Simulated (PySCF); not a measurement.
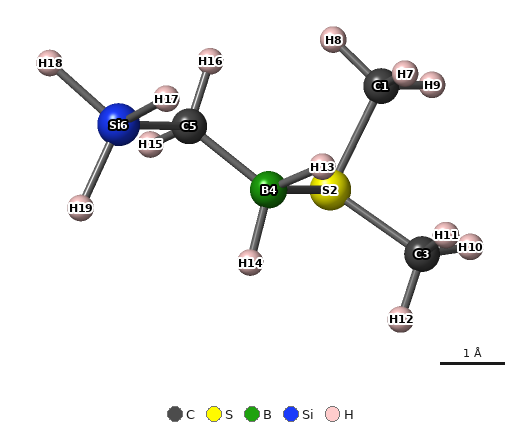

Figure 1. The structure as given in the input (ball-and-stick view, seen at a tilt; atoms are numbered from 1 in the order of the input). Bond lengths as drawn: B–C 1.61 Å, B–H 1.19 Å, B–S 2.03 Å, C–H 1.08 to 1.09 Å, C–S 1.82 Å, C–Si 1.89 Å and H–Si 1.47 Å.

## Run report: C₃H₁₃BSSi, NMR shielding calculation

- system: C₃H₁₃BSSi
- method: GIAO PBE0/6-311G** NMR shielding, non-relativistic, gas phase (PySCF 2.14.0)

The geometry comes from this level: GFN2-xTB. It belongs to a series of runs on one base structure; here: PBE0/6-311G**; grid level 4. Figures and captions count atoms from 1; the log counts them from 0 in places.

Input file
```
{"job": {"kind": "nmr", "xc": "PBE0", "basis": "6-311G**", "pop": false, "grid": 4}, "charge": 0, "multiplicity": 1}
C     -1.764785     1.378691     0.671982
S     -1.323455    -0.347793     1.032159
C     -2.544867    -1.164549    -0.037559
B      0.349248    -0.575699    -0.101112
C      1.517242     0.240447     0.645913
Si     3.198962     0.033244    -0.196183
H     -1.605720     1.579171    -0.383088
H     -1.113583     2.007752     1.269782
H     -2.800019     1.549419     0.950271
H     -3.545540    -0.905696     0.294340
H     -2.382046    -0.861846    -1.067189
H     -2.385952    -2.233313     0.058516
H      0.005861    -0.129041    -1.150601
H      0.478715    -1.755997    -0.086178
H      1.616486    -0.088794     1.684464
H      1.294101     1.311060     0.690131
H      3.150727     0.489171    -1.590317
H      4.203510     0.846692     0.507285
H      3.641311    -1.363670    -0.169750
```

The first line tells a small driver script what to run in PySCF; the rest is the geometry in Å.

Launched with:
```bash
OMP_NUM_THREADS=1 python <driver script> task.json out
```

Log
```
coarse grid: 15656 points
cycle   1  E = -834.1943716101  dE =  1.536e-01  |g| = 5.213e-01  |ddm| = 3.093e+00
cycle   2  E = -834.1611024323  dE =  3.327e-02  |g| = 6.095e-01  |ddm| = 1.038e+00
cycle   3  E = -834.2666522143  dE = -1.055e-01  |g| = 6.273e-02  |ddm| = 6.111e-01
cycle   4  E = -834.2675198668  dE = -8.677e-04  |g| = 2.611e-02  |ddm| = 6.775e-02
cycle   5  E = -834.2676845756  dE = -1.647e-04  |g| = 6.972e-03  |ddm| = 2.541e-02
cycle   6  E = -834.2676963561  dE = -1.178e-05  |g| = 1.473e-03  |ddm| = 7.142e-03
cycle   7  E = -834.2676968984  dE = -5.423e-07  |g| = 3.740e-04  |ddm| = 1.575e-03
final grid: 375744 points
cycle   8  E = -834.2656559687  dE = -4.291e-05  |g| = 1.019e-02  |ddm| = 3.493e-02
cycle   9  E = -834.2656443653  dE =  1.160e-05  |g| = 1.211e-02  |ddm| = 1.578e-02
cycle  10  E = -834.2656799879  dE = -3.562e-05  |g| = 7.099e-04  |ddm| = 9.019e-03
cycle  11  E = -834.2656801238  dE = -1.359e-07  |g| = 1.962e-04  |ddm| = 8.499e-04
cycle  12  E = -834.2656801332  dE = -9.410e-09  |g| = 6.642e-05  |ddm| = 2.143e-04
cycle  13  E = -834.2656801343  dE = -1.116e-09  |g| = 1.812e-05  |ddm| = 7.688e-05
cycle  14  E = -834.2656801344  dE = -8.754e-11  |g| = 4.152e-06  |ddm| = 1.880e-05
```

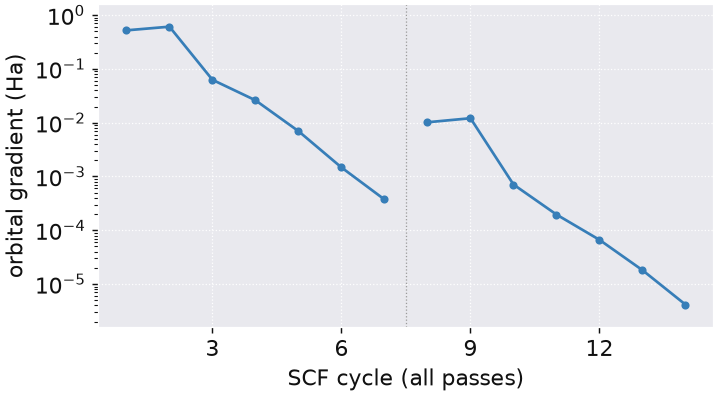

Figure 2. Convergence of the self-consistent field: orbital gradient against the SCF cycle. The dotted line marks the change from a coarse to the final integration grid. The first 7 cycles use a coarse grid, the final grid takes over at cycle 8, and the field converges after 14 cycles in all.

```
converged SCF energy = -834.2656801344

GIAO shielding tensors (ppm)
atom      isotropic    diamagn.    paramagn.     s11        s22        s33       span
  0 C      161.004     253.583     -92.579    139.264    152.134    191.615     52.351
  1 S      523.840    1055.433    -531.593    434.543    494.292    642.685    208.142
  2 C      160.652     252.710     -92.058    144.683    145.483    191.789     47.106
  3 B      110.832     192.792     -81.961     84.314    107.739    140.442     56.128
  4 C      193.993     248.910     -54.917    189.980    192.170    199.830      9.851
  5 Si     423.567     878.960    -455.393    392.038    399.560    479.104     87.065
  6 H       30.211      32.093      -1.881     26.474     28.506     35.654      9.180
  7 H       29.601      31.771      -2.169     24.609     27.913     36.281     11.672
  8 H       30.055      30.642      -0.586     25.116     27.363     37.687     12.571
  9 H       30.111      30.033       0.078     24.997     27.347     37.989     12.992
 10 H       30.026      31.478      -1.452     25.694     28.760     35.624      9.929
 11 H       29.804      30.734      -0.929     25.222     26.881     37.309     12.088
 12 H       29.669      33.401      -3.731     25.129     30.375     33.505      8.376
 13 H       28.989      33.135      -4.146     24.864     29.192     32.910      8.046
 14 H       32.223      31.591       0.632     26.953     31.675     38.041     11.087
 15 H       32.211      32.828      -0.617     26.680     32.933     37.021     10.341
 16 H       28.116      29.282      -1.166     24.728     26.575     33.046      8.318
 17 H       27.829      28.511      -0.681     24.325     25.596     33.567      9.242
 18 H       28.086      29.078      -0.992     24.718     26.332     33.207      8.489
```

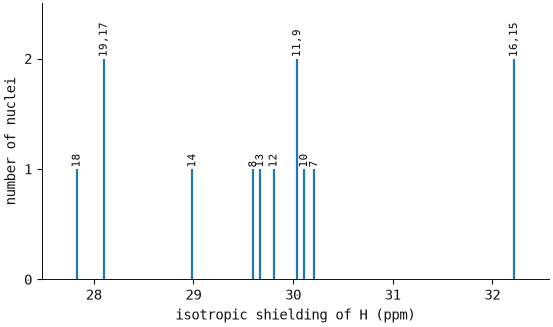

Figure 3. Isotropic shieldings of the hydrogen nuclei in this fixed geometry, labelled by atom number; shielding grows to the right, so chemical shift grows to the left. The least shielded is H18 (27.8 ppm), the most shielded H15 (32.2 ppm).

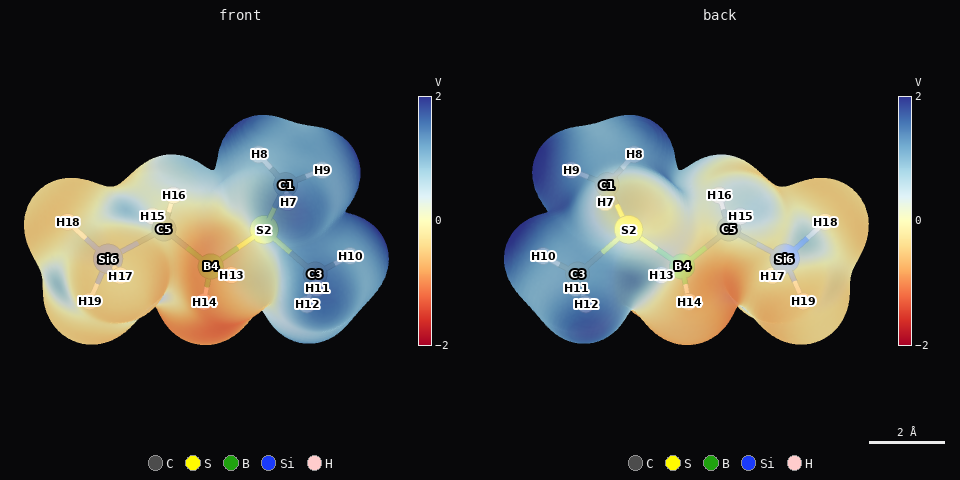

Figure 4. The electrostatic potential painted on the density surface at 0.004 e/bohr³, seen at a tilt and from behind; the colour scale runs from red (negative) to blue (positive). A positive charge is drawn to the negative regions and a negative charge to the positive ones. Its dipole moment is 5.51 D.

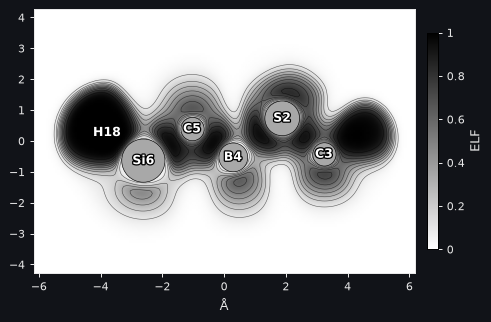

Figure 5. Electron localisation function on the plane of atoms C5, Si6 and H18. Grey discs, where drawn, cover atomic cores. Atoms in the plane: S, C, B, Si and H. C–B (1.61 Å): the ELF peaks at about 0.95 between the atoms (a covalent bond). C–S (1.82 Å): the ELF peaks at about 0.95 between the atoms, which marks localised, shared-pair bonding. C–Si (1.89 Å): the ELF peaks at about 0.95 between the atoms (localised, shared-pair bonding). B–S (2.03 Å): the ELF peaks at about 0.95 between the atoms, which marks a covalent bond. Si–H (1.47 Å): the ELF climbs to about 1 towards the hydrogen, as it does in any bond to H.

Results in brief

- outcome: converged
- total energy: −834.265680 hartree
- HOMO: −7.63 eV
- LUMO: 0.20 eV
- dipole moment: 5.51 D
- isotropic shielding, C: 160.7 to 194.0 ppm
- isotropic shielding, S: 523.8 ppm
- isotropic shielding, B: 110.8 ppm
- isotropic shielding, Si: 423.6 ppm
- isotropic shielding, H: 27.8 to 32.2 ppm
- hardware: 1 CPU thread, shared host
- wall time: 88 s
- peak memory: 0.87 GiB

Notes

Settings chosen away from the usual ones: PBE0/6-311G**; grid level 4.

Hardware used: one thread of Arm Neoverse N1. The machine was shared with other jobs.
